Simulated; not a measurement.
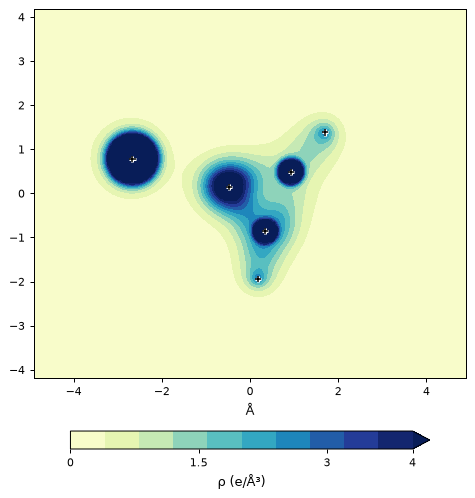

The total electron density on a plane through atoms (crosses mark nuclei in the plane).

Theory: isolated molecule in a Gaussian basis; Kohn-Sham density functional theory, functional PBE0.

Candidates:
A. ClHNSi₂ (charge −1)
B. CH₂BGaN (charge +1)
C. GeH₂OSiSn

Which system is this?

Candidate B: CH₂BGaN on the molecular plane, which holds C, B, Ga, N and H. C–N (1.30 Å): ρ is about 2.6 e/Å³ halfway. B–N (1.44 Å): ρ at the midpoint is about 1.7 e/Å³.

Run times: 3 timed runs behind this needed 4.5 to 39 s of wall time each, on one thread of Arm Neoverse N1 or Intel Xeon 6975P-C (Granite Rapids). Shared hosts; development build.
